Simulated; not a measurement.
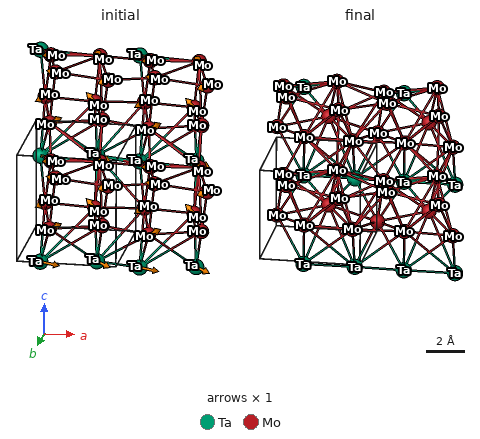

The structure of solid TaMo$_{4}$ (a generated structure, set up in P1) (coarse preliminary run) before (left) and after (right) a relaxation, at one scale. The orange arrows give the displacements (the part carried along by the change of the cell is left out), at their true length.

The picture is a ball-and-stick view of the cell of the calculation, repeated 2 × 1 × 2 with one cell outlined, seen from a free direction.

The calculation used DFT PBE, scalar-relativistic, plane waves, PAW. Settings: plane-wave cutoff 420 eV; k-point mesh 4 × 4 × 4; occupations gaussian; smearing width 0.2 eV; no spin polarisation; cell and atoms relaxed; force threshold 0.025 eV/Å; at most 60 steps.

Question: Describe what moved and what it gained.

Answer: The run was cut off at its time limit before the relaxation converged, so the last structure is only a point on the way. The largest move relative to the cell is that of a Ta atom, 1.08 Å roughly along [3 0 −1]. By element the largest moves are Ta 1.08 Å, Mo 0.83 Å. Cell: a 5.319 → 5.406 Å (+1.6 %), b 6.007 → 6.280 Å (+4.6 %), c 5.983 → 5.107 Å (−14.6 %), α 87.9° → 82.7°, β 89.9° → 88.9°, γ 90.6° → 86.7°. Volume −10.1 %. Near-neighbour distances that change, for instance: Mo–Ta 4.283 → 2.728 Å, Mo–Ta 4.251 → 2.970 Å, Mo–Ta 4.107 → 2.838 Å, Mo–Ta 4.047 → 2.794 Å. New bonds form: Mo–Mo (3.56 → 2.69 Å), Mo–Mo (3.59 → 2.79 Å), Mo–Mo (3.74 → 2.83 Å), Mo–Mo (3.78 → 3.09 Å). The space group stays P1 (No. 1). After 8 geometry steps the energy has fallen by 833 meV per atom. Largest force component: 5.7 eV/Å at the start, 1.3 eV/Å at the end. Pressure: 2.59 GPa at the start and 3.28 GPa at the end.

Timing: the PBE cell relaxation behind this (10 atoms in its input) was stopped at its time limit after 9.8 min of wall time on one thread of Intel Xeon at 2.7 GHz, with a peak memory of 0.7 GiB. Launch command: `dft run input.yaml --threads 1 --pin off --max-ram 2560MiB --backend cpu --events-out ev --progress --plain --runs-dir out`. The host was shared, so the time is rough. The program was a development build.
